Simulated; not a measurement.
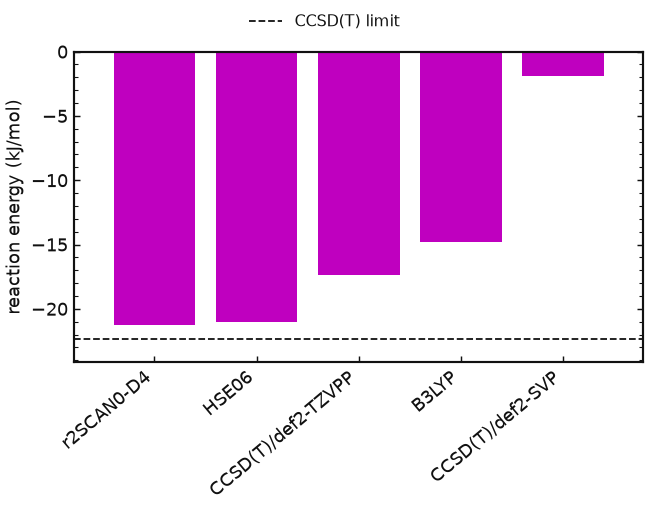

Electronic reaction energy of ZrHOICl₂ ([OH][Zr]([Cl])([Cl])[I]) + HCl (Cl) → ZrICl₃ ([Cl][Zr]([Cl])([Cl])[I]) + H₂O (O) (SMILES in brackets) at several levels (functionals in def2-TZVPP unless a basis is named), isolated molecules at PBE0-D4 triple-zeta geometries, minima by their frequencies, no zero-point or thermal terms. The line is frozen-core CCSD(T) at the basis limit (MP2 extrapolated from triple and quadruple zeta, plus CCSD(T) less MP2 in a smaller set). No dispersion term is added to HSE06 and B3LYP. The distance of CCSD(T)/def2-TZVPP and CCSD(T)/def2-SVP to the limit includes basis error. Core potentials past Kr. The limit lies 5.0 kJ/mol from CCSD(T)/def2-TZVPP, so the line itself is uncertain by a part of that.

Which level comes closest to the line (CCSD(T) limit), and which misses most?

Closest r2SCAN0-D4 (−21.2 kJ/mol), against −22.4 kJ/mol; farthest CCSD(T)/def2-SVP (−1.9 kJ/mol).

Give the values.

```csv
level,kJ/mol,less CCSD(T) limit
r2SCAN0-D4,−21.2,1.1
HSE06,−21.1,1.3
CCSD(T)/def2-TZVPP,−17.4,5.0
B3LYP,−14.8,7.6
CCSD(T)/def2-SVP,−1.9,20.5
CCSD(T) limit,−22.4,0.0
```

Note: outer-core shells are correlated without core-valence functions, which makes the correlated values less sure; spin-orbit coupling is left out, and with I it can shift these values.
